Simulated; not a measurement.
# A ladder of settings on twisted Zr2CO2 MXene/1T-TaS2 bilayer, 21.79° (56 atoms), part 2 of 3

Aim: see how far forces and energy of twisted Zr2CO2 MXene/1T-TaS2 bilayer, 21.79° (56 atoms) move when the settings change, and what each change costs. A setting counts as converged where the r.m.s. difference of forces stays under 1 % of the r.m.s. force.

Kohn-Sham DFT, PBE+D4, PAW (set soft_2), plane waves.

The cell: 7 C, 14 Zr, 14 O, 7 Ta and 14 S. No spin–orbit coupling is included.

So far. Step 3 (Functional RPBE+D4): Forces differ from the reference by 22 meV/Å r.m.s., 7.9 % of their size. Step 4 (Dispersion off): Forces differ from the reference by 33 meV/Å r.m.s., 12 % of their size.

## (5) Functional LDA (no dispersion)

LDA has no gradient correction and tends to overbind. Besides, the dispersion term is dropped.

This step: Kohn-Sham DFT, LDA, PAW (set soft_2), plane waves.

input.yaml reads:

```yaml
crystal:
  lattice:
    - [8.8236, 0.0, 0.0]
    - [-4.4118, 7.64146, 0.0]
    - [0.0, 0.0, 22.57]
  atoms:
    [... the 56 atom lines of step 2 ...]
kpoints:
  mp_grid: { grid: [2, 2, 1] }
hamiltonian:
  xc: lda
scf:
  occupations: { method: fermi_dirac, width: 0.025 }
output:
  forces: true
  populations: true
  dos:
    method: { smearing: { sigma: 0.08 } }
    de: 0.1
    projected:
      site_lists:
        C: [C]
        O: [O]
        S: [S]
        Ta: [Ta]
        Zr: [Zr]
        layer_1: [0, 1, 2, 3, 4, 5, 6, 7, 8, 9, 10, 11, 12, 13, 14, 15, 16, 17, 18, 19, 20, 21, 22, 23, 24, 25, 26, 27, 28, 29, 30, 31, 32, 33, 34]
        layer_2: [35, 36, 37, 38, 39, 40, 41, 42, 43, 44, 45, 46, 47, 48, 49, 50, 51, 52, 53, 54, 55]
  eigenvalues: true
```

Run with:

```console
dft run input.yaml --threads 4 --pin off --max-ram 8192MiB --backend cpu --events-out ev --progress --plain --runs-dir out
```

The log of the run:

```text
[...]
Crystal: 56 atoms, lattice volume = 1521.786 Å³
Basis set: ecut = 420 eV, 29793 PW (Γ)
Bands: 284, of which v1, the nominal top of the filled ones, is band 228 counted from 1 (227 counted from 0)
Symmetry: 1 space group operations
[...]
k-points: 4
[...]
SCF iter   1: F=—  HF=-146575.755674 eV  |F-HF|=—  |Δ(HF+E_count)|=         —  Δρ=9.68e-3  dr2=2.40e0  ethr=1.77e-3  ⟨swp⟩=8.2  Hψ=4994  notcnv=0  defer=117
[...]
SCF iter  20: F=—  HF=-146575.371589 eV  |F-HF|=—  |Δ(HF+E_count)|=   1.71e-8  Δρ=2.18e-6  dr2=1.24e-7  ethr=1.08e-10  ⟨swp⟩=2.2  Hψ=1430  notcnv=0  defer=173
SCF iter  21: F=-146575.371589 eV  HF=-146575.371589 eV  |F-HF|=1.79e-8  |Δ(HF+E_count)|=   1.70e-8  Δρ=1.19e-6  dr2=3.85e-8  ethr=2.20e-11  ⟨swp⟩=18.2  Hψ=5757  notcnv=0
SCF 1 converged in 21 iterations: F = -146575.371589 eV  dr2 = 3.85e-8
[...]
SCF converged after 21 iterations
Free energy (F): -146575.371589 eV
[...]
Internal energy: -146575.278074 eV  (E = F + TS)
E sigma→0 (E₀):  -146575.324832 eV
Entropy (-TS):   -0.093515 eV (-1.670 meV/atom)
Fermi energy:    4.190614 eV
[...]
Σ components = -146575.371589   (vs F -146575.371589, Δ=0.00e0)
--- Forces (eV/Å), atoms counted from 1 ---
  atom   1  C     -0.14735049    -0.05653945     0.14903343
  atom   2  Zr    -0.30901844    -0.05664046     0.64296124
  atom   3  Zr     0.05416958     0.30984590    -0.93426166
  atom   4  O     -0.00398202     0.11507162    -0.72282006
[...]
atom  56  S     -0.11904845    -0.03361198     0.30884679
  max |Σ_I F_I| component: 5.48e-4 eV/Å
--- Band table (eV) ---
[...]
--- Löwdin populations: 56 sites ---
  site symbol       q [e]
     0      C      4.8792
     1     Zr     10.8752
     2     Zr     10.8597
[...]
55      S      6.1675
  spilling = 0.005532 (of n_electrons = 455.000000)
```

Wall time 97 s (4 threads of Arm Neoverse V2, shared host); peak memory 6.2 GiB; 6.4 min of CPU time.

Keys that differ from the reference: hamiltonian.dispersion removed and hamiltonian.xc = "lda".

Forces differ from the reference by 202 meV/Å r.m.s., 71 % of their size.

## (6) Functional PBEsol+D4

PBEsol restores the gradient expansion of exchange for slowly varying densities and usually gives shorter bonds in solids than PBE. Besides, the parameters of the dispersion term change with the functional.

This step: Kohn-Sham DFT, PBEsol+D4, PAW (set soft_2), plane waves.

Changes to input.yaml since step 5:

```diff
@@ -10,3 +10,4 @@
 hamiltonian:
-  xc: lda
+  xc: pbesol
+  dispersion: d4
 scf:
@@ -17,3 +18,3 @@
   dos:
-    method: { smearing: { sigma: 0.08 } }
+    method: { smearing: { sigma: 0.15 } }
     de: 0.1
```

The log of the run:

```text
[...]
Crystal: 56 atoms, lattice volume = 1521.786 Å³
Basis set: ecut = 420 eV, 29793 PW (Γ), exchange–correlation on 120×120×320 points (8 copies of the dense FFT grid, shifted against one another)
Bands: 284, of which v1, the nominal top of the filled ones, is band 228 counted from 1 (227 counted from 0)
Symmetry: 1 space group operations
[...]
k-points: 4
[...]
SCF iter   1: F=—  HF=-148485.353819 eV  |F-HF|=—  |Δ(HF+E_count)|=         —  Δρ=8.97e-3  dr2=1.93e0  ethr=1.77e-3  ⟨swp⟩=8.2  Hψ=5267  notcnv=0  defer=36
[...]
SCF iter  20: F=—  HF=-148485.039264 eV  |F-HF|=—  |Δ(HF+E_count)|=   9.92e-8  Δρ=1.91e-6  dr2=1.45e-7  ethr=9.08e-11  ⟨swp⟩=2.0  Hψ=1391  notcnv=0  defer=175
SCF iter  21: F=-148485.039264 eV  HF=-148485.039264 eV  |F-HF|=3.67e-8  |Δ(HF+E_count)|=   2.27e-8  Δρ=1.09e-6  dr2=3.67e-8  ethr=2.20e-11  ⟨swp⟩=17.5  Hψ=5579  notcnv=0
SCF 1 converged in 21 iterations: F = -148485.039264 eV  dr2 = 3.67e-8
[...]
SCF converged after 21 iterations
Free energy (F): -148485.039264 eV
[...]
Internal energy: -148484.949168 eV  (E = F + TS)
E sigma→0 (E₀):  -148484.994216 eV
Entropy (-TS):   -0.090096 eV (-1.609 meV/atom)
Fermi energy:    4.384782 eV
[...]
Σ components = -148485.039264   (vs F -148485.039264, Δ=0.00e0)
--- Forces (eV/Å), atoms counted from 1 ---
  atom   1  C     -0.15083965    -0.05120000     0.16380145
  atom   2  Zr    -0.31247022    -0.05840916     0.58022387
  atom   3  Zr     0.05453091     0.31365831    -0.84219009
  atom   4  O     -0.01022357     0.12014210    -0.49754969
[...]
atom  56  S     -0.12930359    -0.03206020     0.09861113
  max |Σ_I F_I| component: 8.36e-5 eV/Å
--- Band table (eV) ---
[...]
--- Löwdin populations: 56 sites ---
  site symbol       q [e]
     0      C      4.8833
     1     Zr     10.8643
     2     Zr     10.8490
[...]
55      S      6.1762
  spilling = 0.005651 (of n_electrons = 455.000000)
```

Run time: 96 s. Hardware: 4 threads; peak memory 6.3 GiB; 6.3 min of CPU time.

Forces differ from the reference by 102 meV/Å r.m.s., 36 % of their size.

## (7) K-mesh 3×3×1

A denser mesh tests the sampling of the Brillouin zone.

This step: Kohn-Sham DFT, PBE+D4, PAW (set soft_2), plane waves.

Changes to input.yaml since step 6:

```diff
@@ -8,5 +8,5 @@
 kpoints:
-  mp_grid: { grid: [2, 2, 1] }
+  mp_grid: { grid: [3, 3, 1] }
 hamiltonian:
-  xc: pbesol
+  xc: pbe
   dispersion: d4
```

The log of the run:

```text
[...]
Crystal: 56 atoms, lattice volume = 1521.786 Å³
Basis set: ecut = 420 eV, 29793 PW (Γ), exchange–correlation on 120×120×320 points (8 copies of the dense FFT grid, shifted against one another)
Bands: 284, of which v1, the nominal top of the filled ones, is band 228 counted from 1 (227 counted from 0)
Symmetry: 1 space group operations
[...]
k-points: 5 of 9 (time reversal used)
[...]
SCF iter   1: F=—  HF=-150505.005691 eV  |F-HF|=—  |Δ(HF+E_count)|=         —  Δρ=3.48e-3  dr2=5.39e-1  ethr=1.77e-3  ⟨swp⟩=7.8  Hψ=6023  notcnv=0  defer=167
[...]
SCF iter  13: F=—  HF=-150504.912493 eV  |F-HF|=—  |Δ(HF+E_count)|=   2.80e-7  Δρ=2.74e-6  dr2=2.61e-7  ethr=2.35e-10  ⟨swp⟩=2.2  Hψ=1769  notcnv=0  defer=205
SCF iter  14: F=-150504.912493 eV  HF=-150504.912493 eV  |F-HF|=7.74e-9  |Δ(HF+E_count)|=   2.95e-8  Δρ=1.43e-6  dr2=4.78e-8  ethr=2.20e-11  ⟨swp⟩=15.8  Hψ=7346  notcnv=0
SCF 1 converged in 14 iterations: F = -150504.912493 eV  dr2 = 4.78e-8
[...]
SCF converged after 14 iterations
Free energy (F): -150504.912493 eV
[...]
Internal energy: -150504.880125 eV  (E = F + TS)
E sigma→0 (E₀):  -150504.896309 eV
Entropy (-TS):   -0.032368 eV (-0.578 meV/atom)
Fermi energy:    4.467917 eV
[...]
Σ components = -150504.912493   (vs F -150504.912493, Δ=0.00e0)
--- Forces (eV/Å), atoms counted from 1 ---
  atom   1  C     -0.15429602    -0.04890802     0.16399749
  atom   2  Zr    -0.31652776    -0.05918394     0.59705367
  atom   3  Zr     0.05585268     0.32357072    -0.87148421
  atom   4  O     -0.01543192     0.12692635    -0.27793448
[...]
atom  56  S     -0.13945866    -0.04861147    -0.11952002
  max |Σ_I F_I| component: 6.38e-5 eV/Å
--- Band table (eV; the first three rows and the last of 5) ---
[...]
--- Löwdin populations: 56 sites ---
  site symbol       q [e]
     0      C      4.9067
     1     Zr     10.8384
     2     Zr     10.8243
[...]
55      S      6.1870
  spilling = 0.005535 (of n_electrons = 455.000000)
```

Wall time 2.9 min (4 threads); peak memory 6.1 GiB.

Forces differ from the reference by 37 meV/Å r.m.s., 13 % of their size, far over a tolerance of 1 %; the energy by -6.6 meV/atom. It took 2.9 min and 14 cycles; the reference's time can't be set against it, since the two runs asked for unlike analyses. This is the tighter run, so the reference isn't converged in this setting (nor is this run shown to be).

## (8) Cutoff 500 eV

A higher cutoff tests whether the basis of the reference is converged. It goes from 420 to 500 eV.

Changes to input.yaml since step 7:

```diff
@@ -8,3 +8,3 @@
 kpoints:
-  mp_grid: { grid: [3, 3, 1] }
+  mp_grid: { grid: [2, 2, 1] }
 hamiltonian:
@@ -16,5 +16,5 @@
   forces: true
-  populations: true
+  populations: intrinsic
   dos:
-    method: { smearing: { sigma: 0.15 } }
+    method: { smearing: { sigma: 0.08 } }
     de: 0.1
@@ -30 +30,3 @@
   eigenvalues: true
+basis:
+  ecutwfc: "500 eV"
```

The log of the run:

```text
[...]
Crystal: 56 atoms, lattice volume = 1521.786 Å³
Basis set: ecut = 500 eV, 38561 PW (Γ), exchange–correlation on 144×144×360 points (8 copies of the dense FFT grid, shifted against one another)
Bands: 284, of which v1, the nominal top of the filled ones, is band 228 counted from 1 (227 counted from 0)
Symmetry: 1 space group operations
[...]
k-points: 4
[...]
SCF iter   1: F=—  HF=-150504.743343 eV  |F-HF|=—  |Δ(HF+E_count)|=         —  Δρ=3.67e-3  dr2=5.63e-1  ethr=1.77e-3  ⟨swp⟩=8.2  Hψ=5253  notcnv=0  defer=36
[...]
SCF iter  19: F=—  HF=-150504.647860 eV  |F-HF|=—  |Δ(HF+E_count)|=   1.08e-7  Δρ=2.53e-6  dr2=1.69e-7  ethr=1.03e-10  ⟨swp⟩=2.0  Hψ=1258  notcnv=0  defer=174
SCF iter  20: F=-150504.647860 eV  HF=-150504.647860 eV  |F-HF|=3.07e-8  |Δ(HF+E_count)|=   9.91e-8  Δρ=1.39e-6  dr2=4.39e-8  ethr=2.20e-11  ⟨swp⟩=17.8  Hψ=5712  notcnv=0
SCF 1 converged in 20 iterations: F = -150504.647860 eV  dr2 = 4.39e-8
[...]
SCF converged after 20 iterations
Free energy (F): -150504.647860 eV
[...]
Internal energy: -150504.560874 eV  (E = F + TS)
E sigma→0 (E₀):  -150504.604367 eV
Entropy (-TS):   -0.086986 eV (-1.553 meV/atom)
Fermi energy:    4.479275 eV
[...]
Σ components = -150504.647860   (vs F -150504.647860, Δ=0.00e0)
--- Forces (eV/Å), atoms counted from 1 ---
  atom   1  C     -0.15425445    -0.05091029     0.16520156
  atom   2  Zr    -0.31556576    -0.05667354     0.58913412
  atom   3  Zr     0.05504105     0.32177187    -0.86510832
  atom   4  O     -0.01600392     0.12600775    -0.26890567
[...]
atom  56  S     -0.13826594    -0.02781978    -0.13368293
  max |Σ_I F_I| component: 6.18e-5 eV/Å
--- Band table (eV) ---
[...]
--- intrinsic populations: 56 sites ---
  site symbol       q [e]
     0      C      4.9582
     1     Zr     10.8531
     2     Zr     10.8389
[...]
55      S      6.2581
  spilling = 0.000000 (of n_electrons = 455.000000)
```

Elapsed: 2.2 min, on 4 threads; peak memory 6.2 GiB.

Forces differ from the reference by 0.47 meV/Å r.m.s., 0.17 % of their size, well within a tolerance of 1 %; the energy by -1.9 meV/atom.

## (9) Isolated slab (cell lengthened by the program)

Periodic images along the normal couple through the vacuum; this run cuts them off.

Changes to input.yaml since step 8:

```diff
@@ -7,2 +7,3 @@
     [... the 56 atom lines of step 2 ...]
+  periodic: [true, true, false]
 kpoints:
@@ -16,5 +17,5 @@
   forces: true
-  populations: intrinsic
+  populations: true
   dos:
-    method: { smearing: { sigma: 0.08 } }
+    method: { smearing: { sigma: 0.15 } }
     de: 0.1
@@ -30,3 +31,4 @@
   eigenvalues: true
-basis:
-  ecutwfc: "500 eV"
+  write_density: true
+  write_potential: true
+  volumetric_format: npy
```

The log of the run:

```text
Warning: crystal.periodic: the lattice vector that does not repeat stood 0.000° off the slab's normal, 22.570 Å along it as the deck builds it. The run solves the slab on a vector along the normal, 44.997 Å long, with every atom where it was (on the deck's vector they left 11.97 Å outside them, and the widest stretch free of ions among them is 2.88 Å). [...]
crystal.periodic: the lattice vector that does not repeat stood 0.000° off the slab's normal, 22.570 Å along it as the deck builds it. The run solves the slab on a vector along the normal, 44.997 Å long, with every atom where it was (on the deck's vector they left 11.97 Å outside them, [...]
[...]
Crystal: 56 atoms, lattice volume = 3033.920 Å³
Basis set: ecut = 420 eV, 59245 PW (Γ), exchange–correlation on 120×120×640 points (8 copies of the dense FFT grid, shifted against one another)
Bands: 284, of which v1, the nominal top of the filled ones, is band 228 counted from 1 (227 counted from 0)
Symmetry: 1 space group operations
[...]
k-points: 4
[...]
SCF iter   1: F=—  HF=-150504.607511 eV  |F-HF|=—  |Δ(HF+E_count)|=         —  Δρ=2.58e-3  dr2=7.49e-1  ethr=1.77e-3  ⟨swp⟩=12.0  Hψ=6907  notcnv=0  defer=31
[...]
SCF iter  19: F=—  HF=-150504.520763 eV  |F-HF|=—  |Δ(HF+E_count)|=   1.03e-7  Δρ=1.46e-6  dr2=2.44e-7  ethr=1.01e-10  ⟨swp⟩=2.5  Hψ=1475  notcnv=0  defer=174
SCF iter  20: F=-150504.520764 eV  HF=-150504.520763 eV  |F-HF|=7.37e-8  |Δ(HF+E_count)|=   1.96e-7  Δρ=8.45e-7  dr2=8.27e-8  ethr=2.20e-11  ⟨swp⟩=28.5  Hψ=14725  notcnv=0
SCF 1 converged in 20 iterations: F = -150504.520764 eV  dr2 = 8.27e-8
[...]
SCF converged after 20 iterations
Free energy (F): -150504.520764 eV
[...]
Internal energy: -150504.433764 eV  (E = F + TS)
E sigma→0 (E₀):  -150504.477264 eV
Entropy (-TS):   -0.087000 eV (-1.554 meV/atom)
Fermi energy:    -4.986784 eV
[...]
Σ components = -150504.520764   (vs F -150504.520764, Δ=0.00e0)
--- Forces (eV/Å), atoms counted from 1 ---
  atom   1  C     -0.15425223    -0.05096550     0.16328939
  atom   2  Zr    -0.31564008    -0.05680753     0.59056908
  atom   3  Zr     0.05498585     0.32219705    -0.86032382
  atom   4  O     -0.01614044     0.12620867    -0.26997424
[...]
atom  56  S     -0.13840906    -0.02769294    -0.13442118
  max |Σ_I F_I| component: 4.31e-5 eV/Å
--- Band table (eV) ---
[...]
° read free of the cell's end (the report's vacuum.weakly_bound_levels)
--- Löwdin populations: 56 sites ---
  site symbol       q [e]
     0      C      4.9083
     1     Zr     10.8367
     2     Zr     10.8227
[...]
55      S      6.1940
  spilling = 0.005539 (of n_electrons = 455.000000)
```

Run time: 4.3 min. Hardware: 4 threads; peak memory 6.1 GiB; 17 min of CPU time.

The program notes that it set the height of the cell itself. Further notices: published levels not confirmed.

Forces differ from the reference by 1.2 meV/Å r.m.s., 0.41 % of their size; the energy by +0.40 meV/atom. It took 4.3 min and 20 cycles; the reference's time can't be set against it, since the two runs asked for unlike analyses.

Numbers from this run:

* free energy: -150504.5208 eV
* free energy per atom: -2687.5807 eV/atom
* SCF cycles: 20
* r.m.s. force component: 0.2828 eV/Å
* longest force: 0.9234 eV/Å
* Fermi energy: -4.987 eV
* levels partly filled by over 2 per cent: 14
* potential 4.5 Å over the upper face: 5.019 eV
* potential 4.5 Å under the lower face: 4.954 eV
* spilling of the projection: 0.005539

Length of the force by element:

```csv
element,coordination,atoms,mean length of the force (eV/Å),spread,least,most
C,all,7,0.304,0.112,0.126,0.461
O,all,14,0.439,0.107,0.239,0.590
S,all,14,0.248,0.0926,0.102,0.449
Ta,all,7,0.234,0.0604,0.127,0.316
Zr,all,14,0.768,0.118,0.536,0.923
```

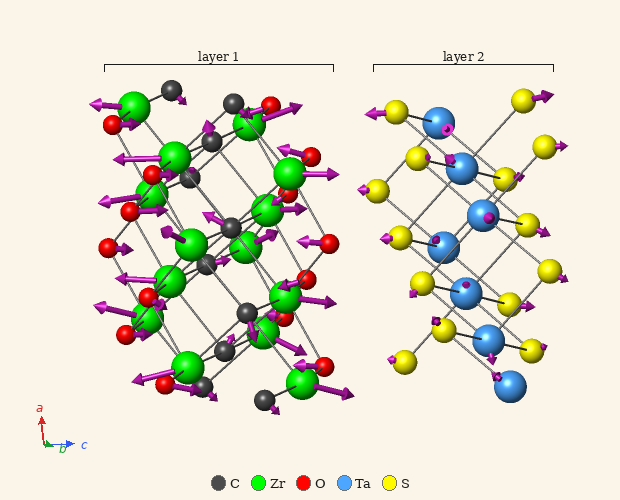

Forces as arrows; the longest in the cell is 0.923 eV/Å. Some periodic images of atoms are drawn too.

Löwdin charges by element (they lack the spilled electrons, 0.045 e an atom on average):

| element | coordination | atoms | mean charge (e) | spread | least | most |
| --- | --- | --- | --- | --- | --- | --- |
| C | all | 7 | -0.907 | 0.0023 | -0.910 | -0.902 |
| O | all | 14 | -0.641 | 0.0045 | -0.650 | -0.634 |
| S | all | 14 | -0.192 | 0.0096 | -0.204 | -0.175 |
| Ta | all | 7 | 0.591 | 0.008 | 0.578 | 0.604 |
| Zr | all | 14 | 1.17 | 0.009 | 1.16 | 1.18 |

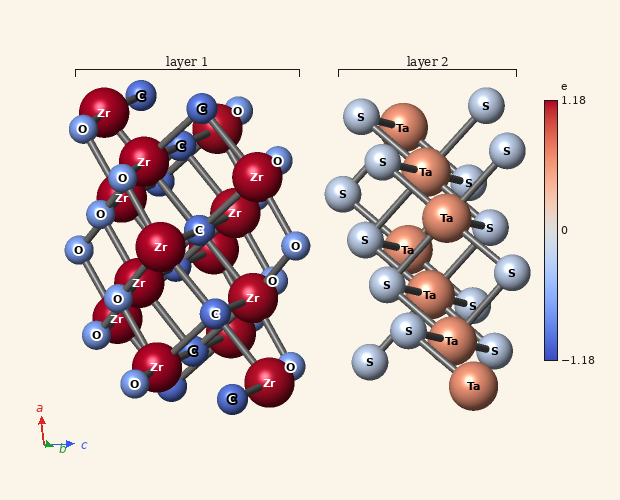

Atoms coloured by Löwdin charge. Some periodic images of atoms are drawn too.

By region:

```
 region  atoms  mean length of the force (eV/Å)
layer 1     35                            0.544
layer 2     21                            0.243
```

Density of states as counts of states in windows of 1 eV (from the Fermi level), total and the larger projections:

| from (eV) | to (eV) | total | layer 1 | Zr d | O p | S p | Ta d | C p |
| --- | --- | --- | --- | --- | --- | --- | --- | --- |
| -14 | -13 | 19.0 | 0.0 | 0.0 | 0.0 | 0.4 | 2.6 | 0.0 |
| -13 | -12 | 5.5 | 0.0 | 0.0 | 0.0 | 0.1 | 0.4 | 0.0 |
| -12 | -11 | 0.0 | 0.0 | 0.0 | 0.0 | 0.0 | 0.0 | 0.0 |
| -11 | -10 | 5.0 | 5.0 | 0.7 | 0.1 | 0.0 | 0.0 | 0.0 |
| -10 | -9 | 9.0 | 9.0 | 2.3 | 0.1 | 0.0 | 0.0 | 0.0 |
| -9 | -8 | 0.0 | 0.0 | 0.0 | 0.0 | 0.0 | 0.0 | 0.0 |
| -8 | -7 | 0.5 | 0.0 | 0.0 | 0.0 | 0.3 | 0.1 | 0.0 |
| -7 | -6 | 7.9 | 1.6 | 0.5 | 0.7 | 3.7 | 1.6 | 0.2 |
| -6 | -5 | 48.4 | 30.5 | 8.1 | 18.6 | 11.7 | 4.3 | 2.0 |
| -5 | -4 | 65.3 | 46.5 | 8.9 | 33.3 | 12.1 | 5.2 | 2.3 |
| -4 | -3 | 31.0 | 9.8 | 2.0 | 4.9 | 14.1 | 5.7 | 2.4 |
| -3 | -2 | 37.2 | 20.9 | 5.8 | 5.3 | 13.2 | 2.0 | 9.0 |
| -2 | -1 | 19.3 | 14.7 | 3.1 | 3.9 | 3.0 | 1.2 | 7.2 |
| -1 | 0 | 8.8 | 1.0 | 0.1 | 0.3 | 2.9 | 4.5 | 0.6 |
| 0 | 1 | 18.4 | 8.8 | 6.6 | 1.7 | 3.0 | 6.0 | 0.3 |
| 1 | 2 | 20.9 | 8.8 | 6.9 | 1.2 | 3.1 | 8.3 | 0.6 |
| 2 | 3 | 36.8 | 25.4 | 21.4 | 1.6 | 1.2 | 9.1 | 1.6 |

Between -26 and -14 eV lie 32 more states.

The stored curve holds about 288 of the 455 electrons; the rest, give or take the few that broadening carries across the Fermi level, lie in deeper levels below its range.

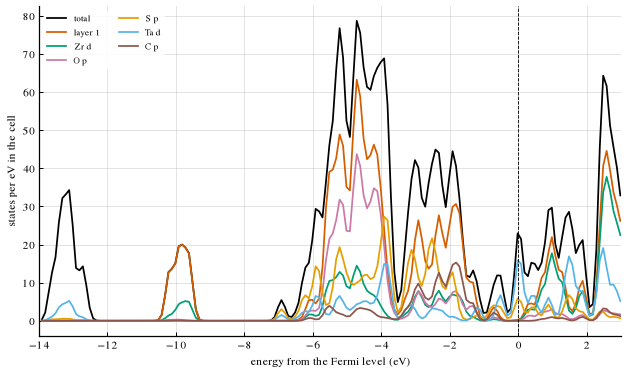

Total and projected density of states, with the broadening of the input.

The levels nearest the highest filled one (over half full), pooled over k-points and spins:

```
level less the highest filled one (eV)  occupation
                                -0.498           2
                                -0.485           2
                                -0.482           2
                               -0.0213        1.69
                               -0.0091        1.54
                                     0        1.40
                                0.0262       0.902
                                0.0264       0.899
                                0.0314       0.801
                                 0.036       0.715
                                0.0473       0.523
                                0.0516       0.459
```

Planar average of the electrostatic potential energy along the normal, with the Fermi level as zero, after a running mean with a triangular window 4 Å wide at its base:

| height (Å) | potential energy (eV) |
| --- | --- |
| 0.0 | 4.95 |
| 1.8 | 4.95 |
| 3.7 | 4.75 |
| 5.3 | -1.69 |
| 7.2 | -10.57 |
| 9.0 | -10.20 |
| 10.8 | -5.11 |
| 12.5 | -0.48 |
| 14.3 | -9.47 |
| 16.2 | -7.64 |
| 18.0 | 2.25 |
| 19.7 | 4.98 |
| 21.5 | 5.02 |
| 23.3 | 5.02 |
| 25.2 | 5.02 |
| 26.9 | 5.02 |
| 28.7 | 5.02 |
| 30.5 | 5.02 |
| 32.3 | 5.02 |
| 34.0 | 4.98 |
| 35.9 | 4.95 |
| 37.7 | 4.95 |
| 39.5 | 4.95 |
| 41.2 | 4.95 |
| 43.0 | 4.95 |
| 44.9 | 4.95 |

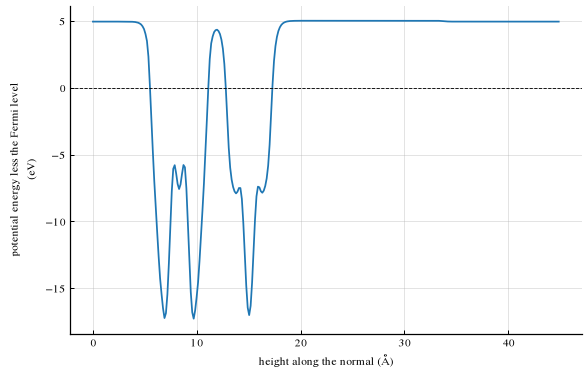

Planar average of the electrostatic potential energy; the dashed line is the Fermi level.

(Continued in part 3 of 3.)

[Logs are printed without paths, hosts, clocks, repeated set-up lines and the standing remarks that a program may print on its own settings, such as how far it seeks lower states.]

[Hosts, paths, dates, database ids (printed as entryN), source tags and the programs' standing remarks are cut or masked in the printed files.]
